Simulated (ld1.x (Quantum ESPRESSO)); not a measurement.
# Changing the settings of a TM potential for Sb

Aim: generate and test one potential in full, then change one design choice at a time and see what happens to hardness, ghosts and transferability.

Program: ld1.x (Quantum ESPRESSO) 7.5. Reference atom: BP86, scalar-relativistic, spherical and spin-unpolarised. All values are calculated.

### Step 1. Settings

The settings as typed:

```json
{
  "element": "antimony (Sb, Z = 51)",
  "type": "norm-conserving Troullier–Martins (Kleinman–Bylander form)",
  "frozen core": "[Kr] 4d10",
  "valence charge": "5",
  "reference configuration": "5s2 5p3",
  "partial waves": "5s (bound): rc 1.45 bohr; 5p (bound): rc 1.75 bohr; 5d channel at 0.05 Ry: rc 1.85 bohr",
  "local potential": "all-electron potential smoothed inside 1.25 bohr (lloc = -1)",
  "core correction": "a·sin(br)/r model core, default radius (core density twice the valence density)"
}
```

### Step 2. Generation of the first potential

Contents of Sb.in:

```
 &input
   title='Sb', zed=51., rel=1, dft='BP', iswitch=3,
   config='[Kr] 4d10 5s2 5p3 5d-2',
   nld=3, rlderiv=2.00, eminld=-3.0, emaxld=5.0, deld=0.02
 /
 &inputp
   pseudotype=2, tm=.true., lloc=-1, rcloc=1.25,
   nlcc=.true.,
   file_pseudopw='Sb.UPF', file_wfcaegen='ae.wfc', file_wfcncgen='nc.wfc', file_beta='beta', file_chi='chi'
 /
3
5S  1  0   2.00   0.00  1.45  1.45  0.0
5P  2  1   3.00   0.00  1.75  1.75  0.0
5D  3  2  -2.00   0.05  1.85  1.85  0.0
 &test
   configts(1)='5s2 5p3'
 /
```

Command:

```bash
$ ld1.x < Sb.in > Sb.out
```

What the program wrote to Sb.out (without the banner and most projector matrices):

```text
     Program LD1 v.7.5
     --------------------------- All-electron run ----------------------------

     Sb
     scalar relativistic calculation

     atomic number is 51.00
     dft =BP   lsd =0 sic =0 latt =0  beta=0.20 tr2=1.0E-14
     Exchange-correlation= BP
                           (   1   1   1   1   0   0   0)
     mesh =1243 r(mesh) =  98.80758 a.u. xmin = -7.00 dx = 0.01250
     1 Ry =  13.60569312 eV, c = 137.03599908

     n l     nl                  e(Ry)          e(Ha)          e(eV)
     1 0     1S 1( 2.00)     -2227.8493     -1113.9246    -30311.4333
     2 0     2S 1( 2.00)      -339.0132      -169.5066     -4612.5094
     2 1     2P 1( 6.00)      -304.3501      -152.1751     -4140.8946
     3 0     3S 1( 2.00)       -66.4717       -33.2358      -904.3929
     3 1     3P 1( 6.00)       -55.1733       -27.5867      -750.6710
     4 0     4S 1( 2.00)       -10.9453        -5.4726      -148.9182
     4 1     4P 1( 6.00)        -7.4865        -3.7432      -101.8584
     3 2     3D 1(10.00)       -37.9316       -18.9658      -516.0858
     4 2     4D 1(10.00)        -2.4684        -1.2342       -33.5847
     5 0     5S 1( 2.00)        -0.9543        -0.4772       -12.9843
     5 1     5P 1( 3.00)        -0.3644        -0.1822        -4.9586

     final scf error:  6.8E-15 reached in  30 iterations

     Etot =  -12965.221896 Ry,   -6482.610948 Ha, -176400.830391 eV

     Ekin =   13560.380888 Ry,    6780.190444 Ha,  184498.380991 eV
     Encl =  -31354.507214 Ry,  -15677.253607 Ha, -426599.803176 eV
     Eh   =    5171.443531 Ry,    2585.721766 Ha,   70361.073688 eV
     Exc  =    -342.539101 Ry,    -171.269551 Ha,   -4660.481895 eV

     normalization and overlap integrals

     s(1S/1S) =  1.000000  <r> =   0.0284  <r2> =    0.0011  r(max) =   0.0184
     s(2S/2S) =  1.000000  <r> =   0.1226  <r2> =    0.0177  r(max) =   0.1034
     s(2P/2P) =  1.000000  <r> =   0.1071  <r2> =    0.0140  r(max) =   0.0826
     s(3S/3S) =  1.000000  <r> =   0.3305  <r2> =    0.1249  r(max) =   0.2991
     s(3P/3P) =  1.000000  <r> =   0.3288  <r2> =    0.1254  r(max) =   0.2918
     s(4S/4S) =  1.000000  <r> =   0.7906  <r2> =    0.7069  r(max) =   0.7266
     s(4P/4P) =  1.000000  <r> =   0.8522  <r2> =    0.8292  r(max) =   0.7639
     s(3D/3D) =  1.000000  <r> =   0.3054  <r2> =    0.1106  r(max) =   0.2449
     s(4D/4D) =  1.000000  <r> =   1.0307  <r2> =    1.2562  r(max) =   0.8442
     s(5S/5S) =  1.000000  <r> =   2.2242  <r2> =    5.6369  r(max) =   1.9025
     s(5P/5P) =  1.000000  <r> =   2.9096  <r2> =    9.8507  r(max) =   2.3237

     ------------------------ End of All-electron run ------------------------

     --------------------- Generating NC pseudopotential ---------------------

      Generating local potential from pseudized AE potential:
      Matching radius rcloc =   1.2500

      Local pseudo, rcloc= 1.244 Estimated cut-off energy=    16.16 Ry

      Computing core charge for nlcc:

       r > 1.62 : true rho core
       r < 1.62 : rho core = a sin(br)/r    a=   4.79  b=   1.67

      Integrated core pseudo-charge :   5.98

      Wfc   5S  rcut= 1.445  Using Troullier-Martins method

      Wfc   5P  rcut= 1.765  Using Troullier-Martins method

      Wfc   5D  rcut= 1.856  Using Troullier-Martins method

     ------------------- End of pseudopotential generation -------------------

     [... the all-electron block is printed once more ...]


     Computing logarithmic derivative in   1.98763
     Computing logarithmic derivative in   1.98763
     Computing the partial wave expansion
     R is outside the sphere for l=    0 j= 0.00
     R is outside the sphere for l=    1 j= 0.00
     R is outside the sphere for l=    2 j= 0.00

     ---------------------- Testing the pseudopotential ----------------------

     Sb
     scalar relativistic calculation

     atomic number is 51.00   valence charge is  5.00
     dft =BP   lsd =0 sic =0 latt =0  beta=0.20 tr2=1.0E-14
     mesh =1243 r(mesh) =  98.80758 xmin = -7.00 dx = 0.01250

     n l     nl             e AE (Ry)        e PS (Ry)    De AE-PS (Ry)
     1 0     5S   1( 2.00)       -0.95433       -0.95432       -0.00001
     2 1     5P   1( 3.00)       -0.36445       -0.36444       -0.00001

     eps = 6.0E-15  iter = 14

     Etot =  -12965.221896 Ry,   -6482.610948 Ha, -176400.830391 eV
     Etotps =   -17.482842 Ry,      -8.741421 Ha,    -237.866185 eV

     Ekin =       3.513376 Ry,       1.756688 Ha,      47.801920 eV
     Encl =     -24.083221 Ry,     -12.041611 Ha,    -327.668919 eV
     Ehrt =       8.589002 Ry,       4.294501 Ha,     116.859324 eV
     Ecxc =      -9.735778 Ry,      -4.867889 Ha,    -132.462008 eV
     (Ecc =      -6.424528 Ry,      -3.212264 Ha,     -87.410152 eV)
     Epseu=       4.233779 Ry,       2.116890 Ha,      57.603498 eV

     ---------------------- End of pseudopotential test ----------------------
```

It took 2.9 s on 1 thread, shared host. (Generation and the later configuration tests together.)

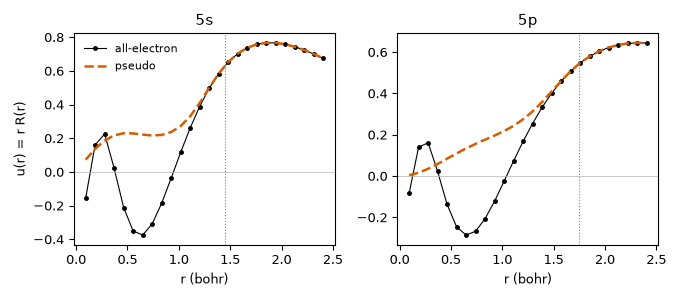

All-electron and pseudo partial waves (5s, 5p), with the matching radii dotted. The curves join 26 sampled radii, too few to resolve the innermost nodes.

### Step 3. Transferability test

Contents of Sb.test.in:

```
 &input
   title='Sb', zed=51., rel=1, dft='BP', iswitch=2,
   config='[Kr] 4d10 5s2 5p3 5d-2'
 /
 &test
   file_pseudo='Sb.UPF', nconf=8,
   configts(1)='5s2 5p3',
   configts(2)='5s2 5p2',
   configts(3)='5s2 5p1',
   configts(4)='5s2 5p0',
   configts(5)='5s0 5p5',
   configts(6)='5s1 5p3',
   configts(7)='5s2 5p2.5',
   configts(8)='5s2 5p3.3'
 /
```

Command:

```bash
$ ld1.x < Sb.test.in > Sb.test.out
```

Sb.test.out, the pseudopotential blocks:

```text
     ---------------------- Testing the pseudopotential ----------------------

     Sb
     scalar relativistic calculation

     atomic number is 51.00   valence charge is  5.00
     dft =BP   lsd =0 sic =0 latt =0  beta=0.20 tr2=1.0E-14
     mesh =1243 r(mesh) =  98.80758 xmin = -7.00 dx = 0.01250

     n l     nl             e AE (Ry)        e PS (Ry)    De AE-PS (Ry)
     1 0     5S   1( 2.00)       -0.95433       -0.95432       -0.00001
     2 1     5P   1( 3.00)       -0.36445       -0.36444       -0.00001

     eps = 3.3E-17  iter =  7

     Etot =  -12965.221896 Ry,   -6482.610948 Ha, -176400.830391 eV
     Etotps =   -17.482842 Ry,      -8.741421 Ha,    -237.866184 eV

     Ekin =       3.513376 Ry,       1.756688 Ha,      47.801921 eV
     Encl =     -24.083221 Ry,     -12.041611 Ha,    -327.668919 eV
     Ehrt =       8.589002 Ry,       4.294501 Ha,     116.859324 eV
     Ecxc =      -9.735778 Ry,      -4.867889 Ha,    -132.462008 eV
     (Ecc =      -6.424528 Ry,      -3.212264 Ha,     -87.410152 eV)
     Epseu=       4.233779 Ry,       2.116890 Ha,      57.603498 eV

     ---------------------- End of pseudopotential test ----------------------

     ---------------------- Testing the pseudopotential ----------------------

     Sb
     [...]
     n l     nl             e AE (Ry)        e PS (Ry)    De AE-PS (Ry)
     1 0     5S   1( 2.00)       -1.53011       -1.53239        0.00228
     2 1     5P   1( 2.00)       -0.89313       -0.89428        0.00115

     eps = 8.0E-15  iter = 53

     Etot =  -12964.600027 Ry,   -6482.300013 Ha, -176392.369430 eV
     Etotps =   -16.860371 Ry,      -8.430185 Ha,    -229.397028 eV
     dEtot_ae =       0.621869 Ry
     dEtot_ps =       0.622471 Ry,   Delta E=      -0.000602 Ry

     [...]
     ---------------------- End of pseudopotential test ----------------------

     ---------------------- Testing the pseudopotential ----------------------

     Sb
     [...]
     n l     nl             e AE (Ry)        e PS (Ry)    De AE-PS (Ry)
     1 0     5S   1( 2.00)       -2.17797       -2.18535        0.00738  !
     2 1     5P   1( 1.00)       -1.48970       -1.49391        0.00421

     eps = 9.1E-15  iter = 19

     Etot =  -12963.413563 Ry,   -6481.706781 Ha, -176376.226763 eV
     Etotps =   -15.671133 Ry,      -7.835567 Ha,    -213.216630 eV
     dEtot_ae =       1.808333 Ry
     dEtot_ps =       1.811709 Ry,   Delta E=      -0.003375 Ry

     [...]
     ---------------------- End of pseudopotential test ----------------------

     ---------------------- Testing the pseudopotential ----------------------

     Sb
     [...]
     n l     nl             e AE (Ry)        e PS (Ry)    De AE-PS (Ry)
     1 0     5S   1( 2.00)       -2.87614       -2.89255        0.01641  !
     2 1     5P   1( 0.00)       -2.13228       -2.14255        0.01027  !

     eps = 7.1E-15  iter = 19

     Etot =  -12961.605952 Ry,   -6480.802976 Ha, -176351.632970 eV
     Etotps =   -13.856160 Ry,      -6.928080 Ha,    -188.522666 eV
     dEtot_ae =       3.615944 Ry
     dEtot_ps =       3.626682 Ry,   Delta E=      -0.010738 Ry

     [...]
     ---------------------- End of pseudopotential test ----------------------

     ---------------------- Testing the pseudopotential ----------------------

     Sb
     [...]
     n l     nl             e AE (Ry)        e PS (Ry)    De AE-PS (Ry)
     1 0     5S   1( 0.00)       -1.06716       -1.07497        0.00781  !
     2 1     5P   1( 5.00)       -0.44549       -0.44751        0.00202

     eps = 8.3E-15  iter = 22

     Etot =  -12964.009584 Ry,   -6482.004792 Ha, -176384.336044 eV
     Etotps =   -16.264996 Ry,      -8.132498 Ha,    -221.296538 eV
     dEtot_ae =       1.212312 Ry
     dEtot_ps =       1.217846 Ry,   Delta E=      -0.005534 Ry

     [...]
     ---------------------- End of pseudopotential test ----------------------

     ---------------------- Testing the pseudopotential ----------------------

     Sb
     [...]
     n l     nl             e AE (Ry)        e PS (Ry)    De AE-PS (Ry)
     1 0     5S   1( 1.00)       -1.59078       -1.59784        0.00706  !
     2 1     5P   1( 3.00)       -0.94082       -0.94375        0.00293

     eps = 9.1E-15  iter = 16

     Etot =  -12963.956575 Ry,   -6481.978288 Ha, -176383.614824 eV
     Etotps =   -16.214290 Ry,      -8.107145 Ha,    -220.606650 eV
     dEtot_ae =       1.265321 Ry
     dEtot_ps =       1.268552 Ry,   Delta E=      -0.003231 Ry

     [...]
     ---------------------- End of pseudopotential test ----------------------

     ---------------------- Testing the pseudopotential ----------------------

     Sb
     [...]
     n l     nl             e AE (Ry)        e PS (Ry)    De AE-PS (Ry)
     1 0     5S   1( 2.00)       -1.23139       -1.23223        0.00084
     2 1     5P   1( 2.50)       -0.61864       -0.61902        0.00038

     eps = 9.0E-15  iter = 16

     Etot =  -12964.977120 Ry,   -6482.488560 Ha, -176397.500045 eV
     Etotps =   -17.237922 Ry,      -8.618961 Ha,    -234.533882 eV
     dEtot_ae =       0.244776 Ry
     dEtot_ps =       0.244920 Ry,   Delta E=      -0.000144 Ry

     [...]
     ---------------------- End of pseudopotential test ----------------------

     ---------------------- Testing the pseudopotential ----------------------

     Sb
     [...]
     n l     nl             e AE (Ry)        e PS (Ry)    De AE-PS (Ry)
     1 0     5S   1( 2.00)       -0.80096       -0.80068       -0.00028
     2 1     5P   1( 3.30)       -0.22384       -0.22374       -0.00010

     eps = 3.6E-15  iter = 25

     Etot =  -12965.309871 Ry,   -6482.654935 Ha, -176402.027346 eV
     Etotps =   -17.570820 Ry,      -8.785410 Ha,    -239.063189 eV
     dEtot_ae =      -0.087975 Ry
     dEtot_ps =      -0.087978 Ry,   Delta E=       0.000004 Ry

     [...]
     ---------------------- End of pseudopotential test ----------------------
```

Energies count from the reference configuration 5s2 5p3; the error is all-electron less pseudo. The frozen-core shift comes from a second all-electron run, not shown, with the core orbitals held at their reference shape; it is that run's ΔE less the relaxed one.

```tsv
valence configuration	charge	ΔE all-electron (eV)	error AE − PS (meV)	frozen-core shift (meV)
5s2 5p2	+1	8.461	-8.2	+7.7
5s2 5p1	+2	24.604	-46	+51
5s2 5p0	+3	49.197	-146	+189
5s0 5p5	0	16.494	-75	+43
5s1 5p3	+1	17.216	-44	+34
5s2 5p2.5	+0.5	3.330	-2.0	+1.7
5s2 5p3.3	-0.3	-1.197	+0.1	-0.1
```

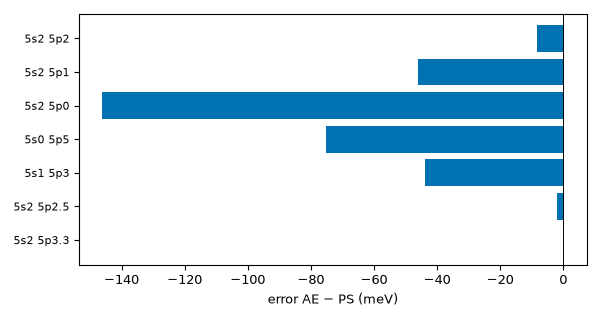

Error of the potential in each test configuration.

[end of part 1 of 2]
